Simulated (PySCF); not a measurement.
## Electronic structure of CH₉AlN₂Si₂ in real space

```
atom    x (Å)    y (Å)    z (Å)
  Al   2.5204   0.3716   0.7485
   N   0.8354   0.3120   0.1299
  Si  -0.5407   1.3728   0.2312
   C  -1.9529   0.1175  -0.0581
   N  -1.3197  -1.1243  -0.4530
  Si   0.3700  -1.1992  -0.6577
   H   2.8630  -0.0218   2.2033
   H   3.6941   0.7487  -0.1835
   H  -0.5214   2.3685  -0.8497
   H  -0.6057   2.0085   1.5506
   H  -2.5546  -0.0423   0.8435
   H  -2.6420   0.4589  -0.8385
   H  -1.9505  -1.8691  -0.6961
   H   0.8064  -1.1790  -2.0623
   H   0.9938  -2.3148   0.0697
```

Geometry: GFN2-xTB.

Method: B3LYP/def2-SVPD, SCF density, gas phase (PySCF).

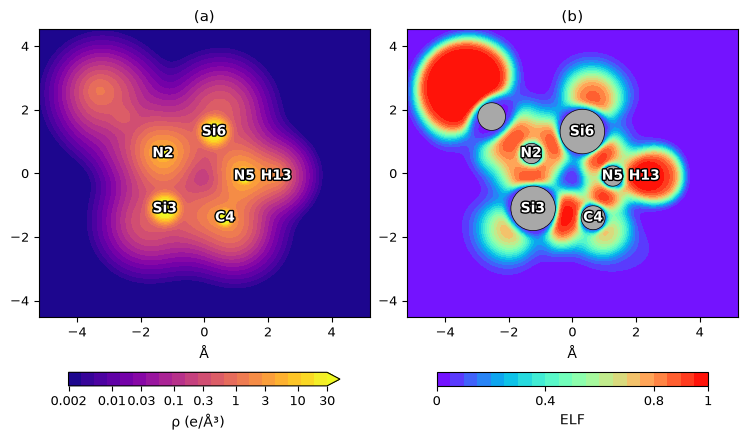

Figure 1. (a) electron density; (b) ELF on the plane of atoms C4, N5 and H13. Grey discs cover the atomic cores in the ELF map.

> What do the fields say about this system?

- Atoms in the plane: N, Si, C and H.
- C–N (1.45 Å): ρ at the midpoint is about 1.9 e/Å³; the ELF peaks at about 0.90 between the atoms: localised, covalent bonding.
- Si–N (1.70 Å): the density is about 1.1 e/Å³ at the midpoint; the ELF peaks at about 0.90 between the atoms; a polar covalent bond.
- C–Si (1.91 Å): ρ is about 0.94 e/Å³ halfway; the ELF peaks at about 1 between the atoms, as expected for a covalent bond.
- N–H (1.01 Å): ρ at the midpoint is about 2.8 e/Å³; the ELF climbs to about 1 towards the hydrogen, as it does in any bond to H: a covalent bond by its length.
- Si–N (1.77 Å): ρ at the midpoint is about 0.99 e/Å³; the ELF peaks at about 0.90 between the atoms: a polar covalent bond.

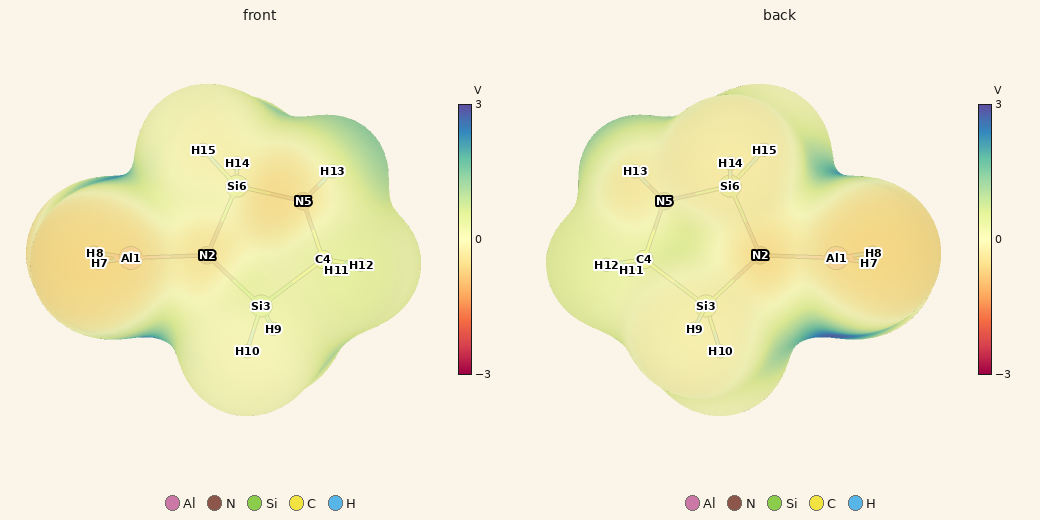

Figure 2. The electrostatic potential painted on the density surface at 0.001 e/bohr³, seen from the front and from behind; the colour scale runs from red (negative) to blue (positive).

> Describe the electrostatic potential map.

The most negative region (about −0.6 V) lies over H7 and H8, the most positive (about +2.6 V) over Al1.

The TDDFT B3LYP/def2-SVPD run behind this (15 atoms in its input) needed 66 s of wall time on one thread of Arm Neoverse N1, with a peak memory of 0.81 GiB. The host was shared, so the time is rough.
